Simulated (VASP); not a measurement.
# AlN (F-43m): a series in a change of volume

Wanted: the response of AlN to a change of volume, as a table, with a fit that predicts a row left out.

Method: LDA; plane waves and PAW (Al, N); cell typed or built by script, in the first sound run; inputs show where later runs differ, in VASP 6.6.1.

## 1. Starting point

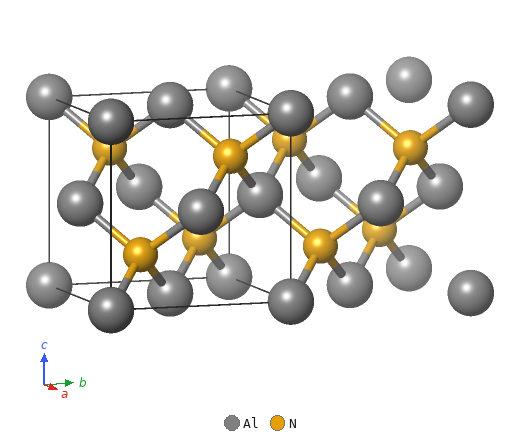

The starting structure, seen slightly off an axis (aluminium grey, nitrogen orange). 1×2×1 cells are drawn. This picture shows the conventional cell, with its axes. Bonds to atoms that aren't drawn are left out. Some periodic images of atoms are drawn too.

Structure file:

```cif
data_structure
_symmetry_space_group_name_H-M 'P 1'
_symmetry_Int_Tables_number 1
_cell_length_a 3.0971
_cell_length_b 3.0971
_cell_length_c 3.0971
_cell_angle_alpha 60.000
_cell_angle_beta 60.000
_cell_angle_gamma 60.000
_cell_volume 21.01
loop_
_atom_site_label
_atom_site_type_symbol
_atom_site_fract_x
_atom_site_fract_y
_atom_site_fract_z
_atom_site_occupancy
Al1 Al 0.00000 0.00000 0.00000 1
N2 N 0.25000 0.25000 0.25000 1
```

## 2. Relax the crystal, LDA

The series starts from the cell that this level prefers, so that zero strain is near zero stress.

This step took 2 runs in a row; the last is shown.

Level: LDA; plane waves and PAW (Al, N); cell typed or built by script.

Input file INCAR:

```
SYSTEM = AlN
PREC = Accurate
ENCUT = 600
EDIFF = 1E-07
NELM = 120
ISMEAR = 0
SIGMA = 0.02
LREAL = .FALSE.
ALGO = Normal
GGA = CA
NBANDS = 10
LASPH = .TRUE.
LORBIT = 11
LWAVE = .FALSE.
LCHARG = .FALSE.
KPAR = 16
IBRION = 2
NSW = 40
ISIF = 3
EDIFFG = -0.005
POTIM = 0.4
```

Input file POSCAR:

```
AlN
1.0
    0.0000000000      2.1729629977      2.1729629977
    2.1729629977      0.0000000000      2.1729629977
    2.1729629977      2.1729629977      0.0000000000
Al N
1 1
Direct
    0.0000000000      0.0000000000      0.0000000000
    0.2500000000      0.2500000000      0.2500000000
```

Input file KPOINTS:

```
Automatic mesh
0
Gamma
12 12 12
0 0 0
```

PAW data sets: Al and N (LDA family, release 64).

Run with:

```sh
mpirun -np 16 vasp_std
```

Log:

```text
[banner, memory and clock lines left out]
running   16 mpi-ranks, on    1 nodes
[...]
|                                                                             |
|           W    W    AA    RRRRR   N    N  II  N    N   GGGG   !!!           |
|           W    W   A  A   R    R  NN   N  II  NN   N  G    G  !!!           |
|           W    W  A    A  R    R  N N  N  II  N N  N  G       !!!           |
|           W WW W  AAAAAA  RRRRR   N  N N  II  N  N N  G  GGG   !            |
|           WW  WW  A    A  R   R   N   NN  II  N   NN  G    G                |
|           W    W  A    A  R    R  N    N  II  N    N   GGGG   !!!           |
|                                                                             |
|     For optimal performance we recommend to set                             |
|       NCORE = 2 up to number-of-cores-per-socket                            |
|     NCORE specifies how many cores store one orbital (NPAR=cpu/NCORE).      |
|     This setting can greatly improve the performance of VASP for DFT.       |
[...]
|     Unfortunately you need to use the default for GW and RPA                |
|     calculations (for HF NCORE is supported but not extensively tested      |
|     yet).                                                                   |
|                                                                             |

 LDA part: xc-table for (Slater(with rela. corr.)+CA(PZ))
 , standard interpolation
 POSCAR, INCAR and KPOINTS ok, starting setup
[...]
entering main loop
       N       E                     dE             d eps       ncg     rms          rms(c)
DAV:   1     0.121295161562E+02    0.12130E+02   -0.44324E+03  1456   0.769E+02
DAV:   2    -0.180827623717E+02   -0.30212E+02   -0.29360E+02  1794   0.139E+02
DAV:   3    -0.189339140754E+02   -0.85115E+00   -0.85003E+00  1774   0.232E+01
DAV:   4    -0.189373993829E+02   -0.34853E-02   -0.34851E-02  1628   0.172E+00
[...]
DAV:  10    -0.163761952242E+02   -0.19680E-04   -0.63420E-05  1566   0.609E-02    0.412E-02
DAV:  11    -0.163761938755E+02    0.13486E-05   -0.13174E-06  1622   0.881E-03    0.811E-03
DAV:  12    -0.163761938750E+02    0.55468E-09   -0.33902E-08   886   0.159E-03
   1 F= -.16376194E+02 E0= -.16376194E+02  d E =-.163762E+02
[...]
reached required accuracy - stopping structural energy minimisation
```

Wall time 4 s (16 MPI ranks of Intel Xeon Platinum 8488C (Sapphire Rapids), shared host); peak memory 2.3 GiB; 43 s of CPU time.

The logs omit lines about the potential files and the build; timing stands in the text.

OUTCAR, selected parts (step 2):

```text
  Total        0.0012619      0.0012619      0.0012619      0.0000000      0.0000000      0.0000000
  in kB        0.0985223      0.0985223      0.0985223      0.0000000      0.0000000      0.0000000
  external PRESSURE =       0.0985223 kB  Pullay stress =       0.0000000 kB

 POSITION                                       TOTAL-FORCE (eV/Angst)
 -----------------------------------------------------------------------------------
      0.00000      0.00000      0.00000        -0.000000     -0.000000     -0.000000
      1.08648      1.08648      1.08648         0.000000      0.000000      0.000000
 -----------------------------------------------------------------------------------
    total drift:                               -0.000000     -0.000000     -0.000000

  FREE ENERGIE OF THE ION-ELECTRON SYSTEM (eV)
  ---------------------------------------------------
  free  energy   TOTEN  =       -16.3761938750 eV

  energy  without entropy=      -16.3761938750  energy(sigma->0) =      -16.37619387

 reached required accuracy - stopping structural energy minimisation

[... 3 further parts left out ...]
[key lines of the parts left out:]
E-fermi :   6.0464
```

Numbers from this step:

```
energy(sigma→0) of the program : -16.3762 eV
stress, compression positive   : xx, yy, zz 0.01, 0.01, 0.01 GPa
volume                         : 20.520 Å³
ionic steps                    : 1
```

## 3. Relax at fixed volume, LDA

One member in full: the volume is scaled by 1.045, and the cell is held.

Level: LDA; plane waves and PAW (Al, N); cell typed or built by script.

Changes to INCAR since step 2:

```diff
@@ -15,7 +15,8 @@
 LCHARG = .FALSE.
-KPAR = 16
+KPAR = 4
 IBRION = 2
 NSW = 40
-ISIF = 3
-EDIFFG = -0.005
+ISIF = 2
+EDIFFG = -0.004
 POTIM = 0.4
+MAXMIX = 40
```

Input file POSCAR:

```
AlN
1.0
    0.0000000000      2.2050803939      2.2050803939
    2.2050803939      0.0000000000      2.2050803939
    2.2050803939      2.2050803939      0.0000000000
Al N
1 1
Direct
    0.0000000000      0.0000000000      0.0000000000
    0.2500000000      0.2500000000      0.2500000000
```

KPOINTS is that of step 2.

Run with:

```sh
mpirun -np 4 vasp_std
```

Log:

```text
[banner, memory and clock lines left out]
running    4 mpi-ranks, on    1 nodes
[...]
LDA part: xc-table for (Slater(with rela. corr.)+CA(PZ))
 , standard interpolation
 POSCAR, INCAR and KPOINTS ok, starting setup
[...]
entering main loop
       N       E                     dE             d eps       ncg     rms          rms(c)
DAV:   1     0.117692884044E+02    0.11769E+02   -0.43378E+03  1456   0.757E+02
DAV:   2    -0.178876510466E+02   -0.29657E+02   -0.28457E+02  1774   0.140E+02
DAV:   3    -0.188150638389E+02   -0.92741E+00   -0.92602E+00  1680   0.235E+01
DAV:   4    -0.188194258008E+02   -0.43620E-02   -0.43618E-02  1628   0.195E+00
[...]
DAV:  10    -0.163517627954E+02   -0.18230E-04   -0.82925E-05  1582   0.702E-02    0.421E-02
DAV:  11    -0.163517609080E+02    0.18874E-05   -0.15728E-06  1632   0.108E-02    0.946E-03
DAV:  12    -0.163517608862E+02    0.21805E-07   -0.47509E-08   912   0.193E-03
   1 F= -.16351761E+02 E0= -.16351761E+02  d E =-.163518E+02
[...]
reached required accuracy - stopping structural energy minimisation
```

The job ended after 7.4 s (4 MPI ranks; peak memory 0.55 GiB).

From OUTCAR (step 3):

```text
  Total       -1.1426569     -1.1426569     -1.1426569      0.0000000     -0.0000000     -0.0000000
  in kB      -85.3735156    -85.3735156    -85.3735156      0.0000000     -0.0000000     -0.0000000
  external PRESSURE =     -85.3735156 kB  Pullay stress =       0.0000000 kB

 POSITION                                       TOTAL-FORCE (eV/Angst)
 -----------------------------------------------------------------------------------
      0.00000      0.00000      0.00000        -0.000000     -0.000000     -0.000000
      1.10254      1.10254      1.10254         0.000000      0.000000      0.000000
 -----------------------------------------------------------------------------------
    total drift:                               -0.000000     -0.000000     -0.000000

  FREE ENERGIE OF THE ION-ELECTRON SYSTEM (eV)
  ---------------------------------------------------
  free  energy   TOTEN  =       -16.3517608862 eV

  energy  without entropy=      -16.3517608862  energy(sigma->0) =      -16.35176089

[... 2 parts as in an earlier step ...]

[... 2 further parts left out ...]
[key lines of the parts left out:]
E-fermi :   5.5690
```

This run gave:

* energy(sigma→0) of the program: -16.3518 eV
* stress, compression positive: xx, yy, zz -8.54, -8.54, -8.54 GPa
* ionic steps: 1

## 4. Band edges, HSE06

Short lines in KPOINTS_OPT sample the zone centre along and across the axis, for masses, and the other valleys.

Level: HSE06; plane waves and PAW (Al, N); cell typed or built by script.

Input file INCAR:

```
SYSTEM = AlN
PREC = Accurate
ENCUT = 600
EDIFF = 1E-06
NELM = 100
ISMEAR = 0
SIGMA = 0.02
LREAL = .FALSE.
ALGO = Normal
LHFCALC = .TRUE.
AEXX = 0.25
GGA = PE
HFSCREEN = 0.2
LASPH = .TRUE.
NBANDS = 9
PRECFOCK = Fast
LWAVE = .FALSE.
LCHARG = .FALSE.
KPAR = 4
```

POSCAR is that of step 3.

Input file KPOINTS:

```
Automatic mesh
0
Gamma
6 6 6
0 0 0
```

Input file KPOINTS_OPT:

```
Line mode
6
Line-mode
Reciprocal
  0.00000000   0.00000000   0.00000000
  0.01754747   0.01754747   0.00000000

  0.00000000   0.00000000   0.00000000
  0.00000000  -0.01754747  -0.01754747

  0.31000000   0.31000000   0.00000000
  0.50000000   0.50000000   0.00000000

  0.00000000   0.31000000   0.31000000
  0.00000000   0.50000000   0.50000000

  0.45000000   0.45000000   0.45000000
  0.50000000   0.50000000   0.50000000

  0.45000000   0.00000000   0.00000000
  0.50000000   0.00000000   0.00000000

  0.42500000   0.42500000   0.00000000
  0.42500000   0.44254747   0.01754747

  0.50000000   0.50000000   0.50000000
  0.48759206   0.51240794   0.50000000
```

Run with:

```sh
mpirun -np 4 vasp_std
```

Log:

```text
[banner, memory and clock lines left out]
running    4 mpi-ranks, on    1 nodes
[...]
|                                                                             |
|               ----> ADVICE to this user running VASP <----                  |
|                                                                             |
|     You enforced a specific xc type in the INCAR file but a different       |
|     [... a line on the potential file left out ...]
|     I HOPE YOU KNOW WHAT YOU ARE DOING!                                     |
|                                                                             |

 LDA part: xc-table for (Slater+PW92), standard interpolation
 found WAVECAR, reading the header
 POSCAR, INCAR and KPOINTS ok, starting setup
[...]
reading WAVECAR
 the WAVECAR file was read successfully
 initial charge from wavefunction
 entering main loop
       N       E                     dE             d eps       ncg     rms          rms(c)
DAV:   1    -0.174495543900E+02   -0.17450E+02   -0.10433E+00   291   0.741E+00    0.914E+00
DAV:   2    -0.174502081515E+02   -0.65376E-03   -0.15779E-02   353   0.122E+00    0.593E+00
DAV:   3    -0.174483899419E+02    0.18182E-02   -0.48233E-03   304   0.401E-01    0.356E+00
DAV:   4    -0.174480179782E+02    0.37196E-03   -0.34962E-04   321   0.119E-01    0.211E+00
[...]
DAV:   8    -0.174477485704E+02    0.62838E-05   -0.24198E-06   274   0.138E-02    0.237E-01
DAV:   9    -0.174477468134E+02    0.17570E-05   -0.81492E-07   147   0.873E-03    0.140E-01
DAV:  10    -0.174477462907E+02    0.52270E-06   -0.27711E-07   147   0.572E-03
   1 F= -.17447746E+02 E0= -.17447746E+02  d E =-.870149E-38
 Start KPOINTS_OPT (optional k-point list driver)
k-point batch [1-16\48]
       N       E                     dE             ncg
DAV:   1     0.683321962513E+03   -0.83642E+03      288
DAV:   2     0.796260855850E+02   -0.60370E+03      395
DAV:   3     0.447629926916E+02   -0.34863E+02      336
DAV:   4     0.445509638516E+02   -0.21203E+00      348
DAV:   5     0.445499717478E+02   -0.99210E-03      348
DAV:   6     0.445499637639E+02   -0.79840E-05      404
DAV:   7     0.445499637088E+02   -0.55078E-07      332
[...]
k-point batch [33-48\48]
       N       E                     dE             ncg
DAV:   1     0.438986370182E+03   -0.56432E+04      288
DAV:   2    -0.641102951609E+02   -0.50310E+03      359
DAV:   3    -0.875247319035E+02   -0.23414E+02      312
DAV:   4    -0.877344975273E+02   -0.20977E+00      330
DAV:   5    -0.877357697158E+02   -0.12722E-02      324
DAV:   6    -0.877357867120E+02   -0.16996E-04      334
DAV:   7    -0.877357869894E+02   -0.27749E-06      286
```

It took 2 min on 4 MPI ranks; peak memory 1 GiB.

Parts of OUTCAR (step 4):

```text
  LATTYP: Found a face centered cubic cell.
 ALAT       =     4.4101607878

 Subroutine GETGRP returns: Found 24 space group operations
 (whereof 24 operations were pure point group operations)

The static configuration has the point symmetry T_d .

 Found     16 irreducible k-points:

   k-points           NKPTS =     16   k-points in BZ     NKDIM =    216   number of bands    NBANDS=      9

   dimension x,y,z NGX =    28 NGY =   28 NGZ =   28
   dimension x,y,z NGXF=    56 NGYF=   56 NGZF=   56

   ENCUT  =  600.0 eV  44.10 Ry    6.64 a.u.   6.23  6.23  6.23*2*pi/ulx,y,z

   NELECT =       8.0000    total number of electrons

  exchange ACFDT corr.  =         0.00000000  see jH, gK, PRB 81, 115126

 E-fermi :   4.9567

 k-point     1 :       0.0000    0.0000    0.0000
  band No.  band energies     occupation
      1     -11.5318      2.00000
      2       4.7790      2.00000
      3       4.7790      2.00000
      4       4.7790      2.00000
      5      10.0695      0.00000
      6      18.7192      0.00000
      7      18.7192      0.00000
      8      18.7192      0.00000
      9      24.0990      0.00000

 k-point     2 :       0.1667    0.0000    0.0000
  band No.  band energies     occupation
      1     -11.1203      2.00000
      2       2.8249      2.00000
      3       4.6332      2.00000
      4       4.6332      2.00000
      5      11.5690      0.00000
      6      17.8280      0.00000
      7      18.9194      0.00000
      8      18.9194      0.00000
      9      22.2227      0.00000

 POSITION                                       TOTAL-FORCE (eV/Angst)
 -----------------------------------------------------------------------------------
      0.00000      0.00000      0.00000         0.000000      0.000000      0.000000
      1.10254      1.10254      1.10254        -0.000000     -0.000000     -0.000000
 -----------------------------------------------------------------------------------
    total drift:                                0.000001      0.000001      0.000001

  FREE ENERGIE OF THE ION-ELECTRON SYSTEM (eV)
  ---------------------------------------------------
  free  energy   TOTEN  =       -17.4477462907 eV

  energy  without entropy=      -17.4477462907  energy(sigma->0) =      -17.44774629

[... 1 part as in an earlier step ...]

[... 7 further parts left out ...]
```

Numbers from this step:

```
energy(sigma→0) of the program : -17.4477 eV
```

(Continued in part 2 of 2.)

[Lines on the potential files, build, host, timing and source positions are cut from VASP's logs without a mark.]

[Logs are printed without paths, hosts, clocks, repeated set-up lines and the standing remarks that a program may print on its own settings, such as how far it seeks lower states.]

[Hosts, paths, dates, database ids (printed as entryN), source tags and the programs' standing remarks are cut or masked in the printed files.]

[In band tables of VASP the shares of atoms and orbitals are scaled to a sum of 1 inside the atoms' spheres.]
